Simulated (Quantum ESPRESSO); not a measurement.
# CaO (rock salt type): gap and tunnelling decay against the lattice constant, part 3 of 4

How does squeezing or stretching CaO (rock salt type) change its quality as a tunnel barrier?

Quantum ESPRESSO 7.5; plane-wave DFT, PBE, GBRV ultrasoft pseudopotentials.

So far: The starting structure; Ground state, a = 4.55 Å; Complex bands with pwcond.x, a = 4.55 Å; SCF with pw.x, a = 4.622 Å; Complex band structure, a = 4.622 Å.

### Step 6. SCF with pw.x, a = 4.695 Å

File a2.scf.in:

```
&control
  prefix = 'a2.scf'
  outdir = './out'
  pseudo_dir = './pseudo'
  calculation = 'scf'
  tprnfor = .true.
/
&system
  ibrav = 0
  nat = 4
  ntyp = 2
  ecutwfc = 40
  ecutrho = 200
  occupations = 'fixed'
  nbnd = 20
/
&electrons
  conv_thr = 1e-09
  mixing_beta = 0.6
  electron_maxstep = 120
/
ATOMIC_SPECIES
  Ca  40.0780  ca_pbe_v1.uspp.F.UPF
  O   15.9990  o_pbe_v1.2.uspp.F.UPF
CELL_PARAMETERS angstrom
  3.31986633767084 0.00000000000000 0.00000000000000
  0.00000000000000 3.31986633767084 0.00000000000000
  0.00000000000000 0.00000000000000 4.69500000000000
ATOMIC_POSITIONS crystal
  Ca  0.000000000000 0.000000000000 0.000000000000
  O   0.500000000000 0.500000000000 0.000000000000
  Ca  0.500000000000 0.500000000000 0.500000000000
  O   0.000000000000 0.000000000000 0.500000000000
K_POINTS automatic
  8 8 6 0 0 0
```

Command:

```console
$ OMP_NUM_THREADS=1 mpirun -n 4 pw.x -nk 4 -in a2.scf.in > a2.scf.out
```

Output:

```text
[banner, memory and clock lines left out]
Program PWSCF v.7.5 starts
[...]
Message from routine setup:
[...]
number of electrons       =        32.00
     number of Kohn-Sham states=           20
     kinetic-energy cutoff     =      40.0000  Ry
     charge density cutoff     =     200.0000  Ry
[...]
number of k points=    60
[...]
Dense  grid:    16699 G-vectors     FFT dimensions: (  30,  30,  40)
[...]
Starting wfcs are   28 randomized atomic wfcs
[...]
estimated scf accuracy    <       0.97380082 Ry
[...]
estimated scf accuracy    <       1.35599934 Ry
[...]
estimated scf accuracy    <       0.00843331 Ry
[...]
estimated scf accuracy    <       0.00857480 Ry
[...]
estimated scf accuracy    <       0.00010454 Ry
[...]
estimated scf accuracy    <       0.00049568 Ry
[...]
estimated scf accuracy    <       0.00002777 Ry
[...]
estimated scf accuracy    <       0.00000325 Ry
[...]
estimated scf accuracy    <       0.00000280 Ry
[...]
estimated scf accuracy    <       0.00000008 Ry
[...]
estimated scf accuracy    <       0.00000002 Ry
[...]
estimated scf accuracy    <          1.2E-09 Ry
[...]
estimated scf accuracy    <          2.3E-09 Ry
[...]
highest occupied, lowest unoccupied level (ev):     8.5947   12.2268
!    total energy              =    -215.01652379 Ry
     estimated scf accuracy    <          3.5E-12 Ry
[...]
one-electron contribution =     -46.12092556 Ry
     hartree contribution      =      40.10114665 Ry
     xc contribution           =     -38.95915917 Ry
     ewald contribution        =    -170.03758571 Ry
     convergence has been achieved in  14 iterations
[...]
Total force =     0.000000     Total SCF correction =     0.000000
[...]
```

The job ended after 9.8 s (4 MPI ranks of Arm Neoverse V1, shared host; peak memory 0.28 GiB).

Numbers from this step:

* free energy: -2925.4488 eV
* valence top, on the run's zero: 8.595 eV
* conduction bottom, on the run's zero: 12.23 eV
* gap by band count: 3.632 eV

The run needed 14 iterations to bring the estimated error under 1e-09 Ry.

### Step 7. Complex band structure, a = 4.695 Å

File a2.cbs.in:

```
&inputcond
  outdir = './out'
  prefixl = 'a2.scf'
  band_file = 'a2.cbs'
  ikind = 0
  ewind = 4.0
  epsproj = 1e-05
  nz1 = 7
  energy0 = 6.0
  denergy = -0.15
/
3
  0.00000000 0.00000000 1.00000000
  0.50000000 0.00000000 1.00000000
  0.50000000 0.50000000 1.00000000
48
```

Command:

```console
$ OMP_NUM_THREADS=1 mpirun -n 4 pwcond.x -in a2.cbs.in > a2.cbs.out
```

Output:

```text
[banner, memory and clock lines left out]
Program PWCOND v.7.5 starts
[citation notice left out]

[...]
./out/a2.scf.save/

     IMPORTANT: XC functional enforced from input :
     Exchange-correlation= PBE
                           (   1   4   3   4   0   0   0)
     Any further DFT definition will be discarded
     Please, verify this is what you really want

     Check: negative core charge=   -0.000003
     Reading collected, re-writing distributed wavefunctions

===== INPUT FILE containing the left lead =====

     GEOMETRY:

[...]
0.2504323  -0.0000000  -0.9000000
   0.3904277   0.0000000  -0.9000000
   0.3904277   0.0000000  -0.9000000

---  E-Ef =   -1.0500000  k =    0.5000000   0.5000000
---  ie =         48  ik =          3
 Nchannels of the left tip =            4
 Right moving states:
   k1(2pi/a)   k2(2pi/a)   E-Ef (eV)
  -0.2979817   0.0000000  -1.0500000
  -0.2981062  -0.0000000  -1.0500000
   0.4992312  -0.0000000  -1.0500000
   0.4992312  -0.0000000  -1.0500000
 Left moving states:
   k1(2pi/a)   k2(2pi/a)   E-Ef (eV)
   0.2979817   0.0000000  -1.0500000
   0.2981062  -0.0000000  -1.0500000
  -0.4992311  -0.0000000  -1.0500000
  -0.4992311  -0.0000000  -1.0500000

[...]
```

The job ended after 41 s (4 MPI ranks; peak memory 0.21 GiB).

Numbers from this step:

| Quantity | Value |
| --- | --- |
| peak of the smallest κ at the zone centre | 0.323 Å⁻¹ |
| energy of the peak at the zone centre | 2.7 eV |
| peak of the smallest κ at (1/2, 1/2) | 0.391 Å⁻¹ |

### Step 8. Ground state, a = 4.767 Å

a3.scf.in is the input of step 6 with these lines changed:

```diff
@@ -1,3 +1,3 @@
 &control
-  prefix = 'a2.scf'
+  prefix = 'a3.scf'
   outdir = './out'
@@ -25,5 +25,5 @@
 CELL_PARAMETERS angstrom
-  3.31986633767084 0.00000000000000 0.00000000000000
-  0.00000000000000 3.31986633767084 0.00000000000000
-  0.00000000000000 0.00000000000000 4.69500000000000
+  3.37077802591627 0.00000000000000 0.00000000000000
+  0.00000000000000 3.37077802591627 0.00000000000000
+  0.00000000000000 0.00000000000000 4.76700000000000
 ATOMIC_POSITIONS crystal
```

Command:

```console
$ OMP_NUM_THREADS=1 mpirun -n 4 pw.x -nk 4 -in a3.scf.in > a3.scf.out
```

Output:

```text
[banner, memory and clock lines left out]
Program PWSCF v.7.5 starts
[...]
Message from routine setup:
[...]
number of electrons       =        32.00
     number of Kohn-Sham states=           20
     kinetic-energy cutoff     =      40.0000  Ry
     charge density cutoff     =     200.0000  Ry
[...]
number of k points=    60
[...]
Dense  grid:    17545 G-vectors     FFT dimensions: (  30,  30,  45)
[...]
Starting wfcs are   28 randomized atomic wfcs
[...]
estimated scf accuracy    <       0.98595902 Ry
[...]
estimated scf accuracy    <       1.48532198 Ry
[...]
estimated scf accuracy    <       0.00935845 Ry
[...]
estimated scf accuracy    <       0.00711215 Ry
[...]
estimated scf accuracy    <       0.00009352 Ry
[...]
estimated scf accuracy    <       0.00026321 Ry
[...]
estimated scf accuracy    <       0.00001769 Ry
[...]
estimated scf accuracy    <       0.00000741 Ry
[...]
estimated scf accuracy    <       0.00000440 Ry
[...]
estimated scf accuracy    <       0.00000094 Ry
[...]
estimated scf accuracy    <          2.4E-09 Ry
[...]
estimated scf accuracy    <          2.5E-09 Ry
[...]
estimated scf accuracy    <       0.00000005 Ry
[...]
estimated scf accuracy    <       0.00000003 Ry
[...]
estimated scf accuracy    <          9.0E-09 Ry
[...]
estimated scf accuracy    <          5.5E-09 Ry
[...]
highest occupied, lowest unoccupied level (ev):     8.0598   11.7141
!    total energy              =    -215.02509013 Ry
     estimated scf accuracy    <          7.1E-12 Ry
[...]
one-electron contribution =     -49.92212306 Ry
     hartree contribution      =      41.22478016 Ry
     xc contribution           =     -38.85838182 Ry
     ewald contribution        =    -167.46936541 Ry
     convergence has been achieved in  17 iterations
[...]
Total force =     0.000000     Total SCF correction =     0.000000
[...]
```

It took 12 s on 4 MPI ranks; peak memory 0.28 GiB.

Read from the output:

```
free energy                          : -2925.5654 eV
valence top, on the run's zero       : 8.060 eV
conduction bottom, on the run's zero : 11.71 eV
gap by band count                    : 3.654 eV
```

### Step 9. Complex bands with pwcond.x, a = 4.767 Å

a3.cbs.in is the input of step 7 with these lines changed:

```diff
@@ -2,4 +2,4 @@
   outdir = './out'
-  prefixl = 'a2.scf'
-  band_file = 'a2.cbs'
+  prefixl = 'a3.scf'
+  band_file = 'a3.cbs'
   ikind = 0
```

Command:

```console
$ OMP_NUM_THREADS=1 mpirun -n 4 pwcond.x -in a3.cbs.in > a3.cbs.out
```

Output:

```text
[banner, memory and clock lines left out]
Program PWCOND v.7.5 starts
[citation notice left out]

[...]
./out/a3.scf.save/

     IMPORTANT: XC functional enforced from input :
     Exchange-correlation= PBE
                           (   1   4   3   4   0   0   0)
     Any further DFT definition will be discarded
     Please, verify this is what you really want

     Check: negative core charge=   -0.000003
     Reading collected, re-writing distributed wavefunctions

===== INPUT FILE containing the left lead =====

     GEOMETRY:

[...]
0.2616394   0.0000000  -0.9000000
   0.3883880   0.0000000  -0.9000000
   0.3883880   0.0000000  -0.9000000

---  E-Ef =   -1.0500000  k =    0.5000000   0.5000000
---  ie =         48  ik =          3
 Nchannels of the left tip =            4
 Right moving states:
   k1(2pi/a)   k2(2pi/a)   E-Ef (eV)
  -0.3148863   0.0000000  -1.0500000
  -0.3151609  -0.0000000  -1.0500000
  -0.4947877   0.0000000  -1.0500000
  -0.4947877   0.0000000  -1.0500000
 Left moving states:
   k1(2pi/a)   k2(2pi/a)   E-Ef (eV)
   0.3148863   0.0000000  -1.0500000
   0.3151609  -0.0000000  -1.0500000
   0.4947871  -0.0000000  -1.0500000
   0.4947871  -0.0000000  -1.0500000

[...]
```

It took 47 s on 4 MPI ranks; peak memory 0.22 GiB; 3.1 min of CPU time.

This step gave:

| Item | Value |
| --- | --- |
| peak of the smallest κ at the zone centre | 0.314 Å⁻¹ |
| energy of the peak at the zone centre | 2.4 eV |
| peak of the smallest κ at (1/2, 1/2) | 0.398 Å⁻¹ |

### Step 10. SCF with pw.x, a = 4.84 Å

a4.scf.in is the input of step 8 with these lines changed:

```diff
@@ -1,3 +1,3 @@
 &control
-  prefix = 'a3.scf'
+  prefix = 'a4.scf'
   outdir = './out'
@@ -25,5 +25,5 @@
 CELL_PARAMETERS angstrom
-  3.37077802591627 0.00000000000000 0.00000000000000
-  0.00000000000000 3.37077802591627 0.00000000000000
-  0.00000000000000 0.00000000000000 4.76700000000000
+  3.42239682094289 0.00000000000000 0.00000000000000
+  0.00000000000000 3.42239682094289 0.00000000000000
+  0.00000000000000 0.00000000000000 4.84000000000000
 ATOMIC_POSITIONS crystal
```

Command:

```console
$ OMP_NUM_THREADS=1 mpirun -n 4 pw.x -nk 4 -in a4.scf.in > a4.scf.out
```

Output:

```text
[banner, memory and clock lines left out]
Program PWSCF v.7.5 starts
[...]
Message from routine setup:
[...]
number of electrons       =        32.00
     number of Kohn-Sham states=           20
     kinetic-energy cutoff     =      40.0000  Ry
     charge density cutoff     =     200.0000  Ry
[...]
number of k points=    60
[...]
Dense  grid:    18249 G-vectors     FFT dimensions: (  30,  30,  45)
[...]
Starting wfcs are   28 randomized atomic wfcs
[...]
estimated scf accuracy    <       1.00264055 Ry
[...]
estimated scf accuracy    <       1.64002127 Ry
[...]
estimated scf accuracy    <       0.01028490 Ry
[...]
estimated scf accuracy    <       0.00741164 Ry
[...]
estimated scf accuracy    <       0.00009278 Ry
[...]
estimated scf accuracy    <       0.00021031 Ry
[...]
estimated scf accuracy    <       0.00007215 Ry
[...]
estimated scf accuracy    <       0.00000952 Ry
[...]
estimated scf accuracy    <       0.00000049 Ry
[...]
estimated scf accuracy    <       0.00000026 Ry
[...]
estimated scf accuracy    <          2.9E-09 Ry
[...]
estimated scf accuracy    <          5.7E-09 Ry
[...]
highest occupied, lowest unoccupied level (ev):     7.5516   11.2173
!    total energy              =    -215.02739495 Ry
     estimated scf accuracy    <          6.1E-11 Ry
[...]
one-electron contribution =     -53.67667501 Ry
     hartree contribution      =      42.35559968 Ry
     xc contribution           =     -38.76283514 Ry
     ewald contribution        =    -164.94348449 Ry
     convergence has been achieved in  13 iterations
[...]
Total force =     0.000000     Total SCF correction =     0.000000
[...]
```

Wall time 12 s (4 MPI ranks); peak memory 0.29 GiB; 49 s of CPU time.

Numbers from this step:

- free energy: -2925.5967 eV
- valence top, on the run's zero: 7.552 eV
- conduction bottom, on the run's zero: 11.22 eV
- gap by band count: 3.666 eV

### Step 11. Complex band structure, a = 4.84 Å

a4.cbs.in is the input of step 9 with these lines changed:

```diff
@@ -2,4 +2,4 @@
   outdir = './out'
-  prefixl = 'a3.scf'
-  band_file = 'a3.cbs'
+  prefixl = 'a4.scf'
+  band_file = 'a4.cbs'
   ikind = 0
```

Command:

```console
$ OMP_NUM_THREADS=1 mpirun -n 4 pwcond.x -in a4.cbs.in > a4.cbs.out
```

Output:

```text
[banner, memory and clock lines left out]
Program PWCOND v.7.5 starts
[citation notice left out]

[...]
./out/a4.scf.save/

     IMPORTANT: XC functional enforced from input :
     Exchange-correlation= PBE
                           (   1   4   3   4   0   0   0)
     Any further DFT definition will be discarded
     Please, verify this is what you really want

     Check: negative core charge=   -0.000003
     Reading collected, re-writing distributed wavefunctions

===== INPUT FILE containing the left lead =====

     GEOMETRY:

[...]
0.2747651   0.0000000  -0.9000000
   0.3912479   0.0000000  -0.9000000
   0.3912479   0.0000000  -0.9000000

---  E-Ef =   -1.0500000  k =    0.5000000   0.5000000
---  ie =         48  ik =          3
 Nchannels of the left tip =            4
 Right moving states:
   k1(2pi/a)   k2(2pi/a)   E-Ef (eV)
  -0.3356620  -0.0000000  -1.0500000
  -0.3357461  -0.0000000  -1.0500000
  -0.4964607  -0.0000000  -1.0500000
  -0.4964607  -0.0000000  -1.0500000
 Left moving states:
   k1(2pi/a)   k2(2pi/a)   E-Ef (eV)
   0.3356620   0.0000000  -1.0500000
   0.3357461  -0.0000000  -1.0500000
   0.4964608   0.0000000  -1.0500000
   0.4964608   0.0000000  -1.0500000

[...]
```

Elapsed: 47 s, on 4 MPI ranks; peak memory 0.22 GiB.

Numbers from this step:

```
peak of the smallest κ at the zone centre : 0.305 Å⁻¹
energy of the peak at the zone centre     : 2.25 eV
peak of the smallest κ at (1/2, 1/2)      : 0.405 Å⁻¹
```

K across = (0, 0) in the cell's reciprocal vectors; values within 0.0025 1/Å of each other count once, columns are sorted by size at each energy, a dash where no further value was kept. Table of Im kz of the slowest decaying states by energy, zero at the highest filled level of the SCF mesh:

```tsv
energy (eV)	decay 1 (Å⁻¹)	decay 2 (Å⁻¹)	decay 3 (Å⁻¹)
-1.050	0.257	0.798	1.24
-0.450	0.406	0.44	1.16
0.000	0.013	0.464	0.781
0.450	0.189	0.462	0.504
1.050	0.26	0.541	0.577
1.500	0.287	0.56	0.61
1.950	0.301	0.574	0.622
2.550	0.304	0.586	0.618
3.000	0.293	0.491	0.592
3.450	0.271	0.282	0.58
4.050	0.208	0.536	0.592
4.500	0.088	0.491	0.588
4.950	0.433	0.58	0.66
5.550	0.323	0.546	0.565
6.000	0.181	0.465	0.55
```

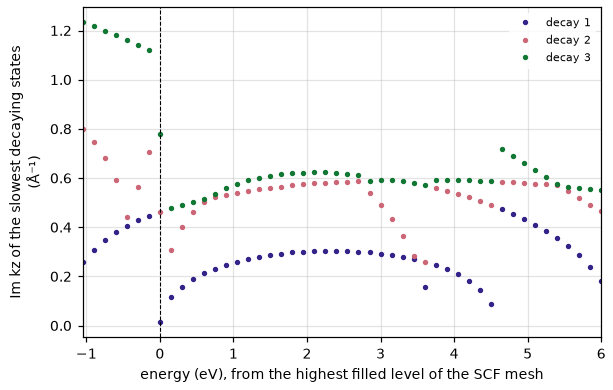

Im kz of the slowest decaying states, plotted against energy.

### Step 12. Ground state, a = 4.913 Å

a5.scf.in is the input of step 10 with these lines changed:

```diff
@@ -1,3 +1,3 @@
 &control
-  prefix = 'a4.scf'
+  prefix = 'a5.scf'
   outdir = './out'
@@ -25,5 +25,5 @@
 CELL_PARAMETERS angstrom
-  3.42239682094289 0.00000000000000 0.00000000000000
-  0.00000000000000 3.42239682094289 0.00000000000000
-  0.00000000000000 0.00000000000000 4.84000000000000
+  3.47401561596951 0.00000000000000 0.00000000000000
+  0.00000000000000 3.47401561596951 0.00000000000000
+  0.00000000000000 0.00000000000000 4.91300000000000
 ATOMIC_POSITIONS crystal
```

Command:

```console
$ OMP_NUM_THREADS=1 mpirun -n 4 pw.x -nk 4 -in a5.scf.in > a5.scf.out
```

Output:

```text
[banner, memory and clock lines left out]
Program PWSCF v.7.5 starts
[...]
Message from routine setup:
[...]
number of electrons       =        32.00
     number of Kohn-Sham states=           20
     kinetic-energy cutoff     =      40.0000  Ry
     charge density cutoff     =     200.0000  Ry
[...]
number of k points=    60
[...]
Dense  grid:    19105 G-vectors     FFT dimensions: (  30,  30,  45)
[...]
Starting wfcs are   28 randomized atomic wfcs
[...]
estimated scf accuracy    <       1.02343519 Ry
[...]
estimated scf accuracy    <       1.81546101 Ry
[...]
estimated scf accuracy    <       0.01181502 Ry
[...]
estimated scf accuracy    <       0.00690100 Ry
[...]
estimated scf accuracy    <       0.00006258 Ry
[...]
estimated scf accuracy    <       0.00007747 Ry
[...]
estimated scf accuracy    <       0.00003263 Ry
[...]
estimated scf accuracy    <       0.00000209 Ry
[...]
estimated scf accuracy    <       0.00000697 Ry
[...]
estimated scf accuracy    <       0.00000088 Ry
[...]
estimated scf accuracy    <       0.00000007 Ry
[...]
estimated scf accuracy    <       0.00000006 Ry
[...]
estimated scf accuracy    <          2.2E-09 Ry
[...]
highest occupied, lowest unoccupied level (ev):     7.0749   10.7421
!    total energy              =    -215.02417317 Ry
     estimated scf accuracy    <          7.5E-10 Ry
[...]
one-electron contribution =     -57.33527551 Ry
     hartree contribution      =      43.47718459 Ry
     xc contribution           =     -38.67341690 Ry
     ewald contribution        =    -162.49266536 Ry
     convergence has been achieved in  14 iterations
[...]
Total force =     0.000000     Total SCF correction =     0.000000
[...]
```

Wall time 13 s (4 MPI ranks); peak memory 0.29 GiB.

This step gave:

* free energy: -2925.5529 eV
* valence top, on the run's zero: 7.075 eV
* conduction bottom, on the run's zero: 10.74 eV
* gap by band count: 3.667 eV

### Step 13. Complex band structure, a = 4.913 Å

a5.cbs.in is the input of step 11 with these lines changed:

```diff
@@ -2,4 +2,4 @@
   outdir = './out'
-  prefixl = 'a4.scf'
-  band_file = 'a4.cbs'
+  prefixl = 'a5.scf'
+  band_file = 'a5.cbs'
   ikind = 0
```

Command:

```console
$ OMP_NUM_THREADS=1 mpirun -n 4 pwcond.x -in a5.cbs.in > a5.cbs.out
```

Output:

```text
[banner, memory and clock lines left out]
Program PWCOND v.7.5 starts
[citation notice left out]

[...]
./out/a5.scf.save/

     IMPORTANT: XC functional enforced from input :
     Exchange-correlation= PBE
                           (   1   4   3   4   0   0   0)
     Any further DFT definition will be discarded
     Please, verify this is what you really want

     Check: negative core charge=   -0.000003
     Reading collected, re-writing distributed wavefunctions

===== INPUT FILE containing the left lead =====

     GEOMETRY:

[...]
0.2901200  -0.0000000  -0.9000000
   0.3967170   0.0000000  -0.9000000
   0.3967170   0.0000000  -0.9000000

---  E-Ef =   -1.0500000  k =    0.5000000   0.5000000
---  ie =         48  ik =          3
 Nchannels of the left tip =            4
 Right moving states:
   k1(2pi/a)   k2(2pi/a)   E-Ef (eV)
  -0.3611981   0.0000000  -1.0500000
  -0.3612282  -0.0000000  -1.0500000
   0.4977938  -0.0000000  -1.0500000
   0.4977938  -0.0000000  -1.0500000
 Left moving states:
   k1(2pi/a)   k2(2pi/a)   E-Ef (eV)
   0.3611982  -0.0000000  -1.0500000
   0.3612282  -0.0000000  -1.0500000
  -0.4977937   0.0000000  -1.0500000
  -0.4977937   0.0000000  -1.0500000

[...]
```

Elapsed: 52 s, on 4 MPI ranks; peak memory 0.22 GiB; 3.4 min of CPU time.

Read from the output:

| Item | Value |
| --- | --- |
| peak of the smallest κ at the zone centre | 0.295 Å⁻¹ |
| energy of the peak at the zone centre | 2.1 eV |
| peak of the smallest κ at (1/2, 1/2) | 0.41 Å⁻¹ |

### Step 14. Ground state, a = 4.985 Å

a6.scf.in is the input of step 12 with these lines changed:

```diff
@@ -1,3 +1,3 @@
 &control
-  prefix = 'a5.scf'
+  prefix = 'a6.scf'
   outdir = './out'
@@ -25,5 +25,5 @@
 CELL_PARAMETERS angstrom
-  3.47401561596951 0.00000000000000 0.00000000000000
-  0.00000000000000 3.47401561596951 0.00000000000000
-  0.00000000000000 0.00000000000000 4.91300000000000
+  3.52492730421494 0.00000000000000 0.00000000000000
+  0.00000000000000 3.52492730421494 0.00000000000000
+  0.00000000000000 0.00000000000000 4.98500000000000
 ATOMIC_POSITIONS crystal
```

Command:

```console
$ OMP_NUM_THREADS=1 mpirun -n 4 pw.x -nk 4 -in a6.scf.in > a6.scf.out
```

Output:

```text
[banner, memory and clock lines left out]
Program PWSCF v.7.5 starts
[...]
Message from routine setup:
[...]
number of electrons       =        32.00
     number of Kohn-Sham states=           20
     kinetic-energy cutoff     =      40.0000  Ry
     charge density cutoff     =     200.0000  Ry
[...]
number of k points=    60
[...]
Dense  grid:    19843 G-vectors     FFT dimensions: (  30,  30,  45)
[...]
Starting wfcs are   28 randomized atomic wfcs
[...]
estimated scf accuracy    <       1.04731542 Ry
[...]
estimated scf accuracy    <       2.00906075 Ry
[...]
estimated scf accuracy    <       0.01377916 Ry
[...]
estimated scf accuracy    <       0.00669627 Ry
[...]
estimated scf accuracy    <       0.00003333 Ry
[...]
estimated scf accuracy    <       0.00002898 Ry
[...]
estimated scf accuracy    <       0.00000945 Ry
[...]
estimated scf accuracy    <       0.00000278 Ry
[...]
estimated scf accuracy    <       0.00000170 Ry
[...]
estimated scf accuracy    <       0.00000021 Ry
[...]
estimated scf accuracy    <       0.00000001 Ry
[...]
estimated scf accuracy    <          7.8E-09 Ry
[...]
highest occupied, lowest unoccupied level (ev):     6.6336   10.2933
!    total energy              =    -215.01635326 Ry
     estimated scf accuracy    <          1.8E-10 Ry
[...]
one-electron contribution =     -60.85345812 Ry
     hartree contribution      =      44.57352733 Ry
     xc contribution           =     -38.59069230 Ry
     ewald contribution        =    -160.14573017 Ry
     convergence has been achieved in  13 iterations
[...]
Total force =     0.000000     Total SCF correction =     0.000000
[...]
```

Elapsed: 13 s, on 4 MPI ranks; peak memory 0.3 GiB; 50 s of CPU time.

Numbers from this step:

| Property | Result |
| --- | --- |
| free energy | -2925.4465 eV |
| valence top, on the run's zero | 6.634 eV |
| conduction bottom, on the run's zero | 10.29 eV |
| gap by band count | 3.660 eV |

(Continued in part 4 of 4.)

[Logs are printed without paths, hosts, clocks, repeated set-up lines and the standing remarks that a program may print on its own settings, such as how far it seeks lower states.]

[Hosts, paths, dates, database ids (printed as entryN), source tags and the programs' standing remarks are cut or masked in the printed files.]

[Maps of the electrostatic potential energy from the unnamed code leave out the sawtooth potential of an applied field or a dipole correction, so their vacuum need not be flat; planar profiles and work functions include it.]
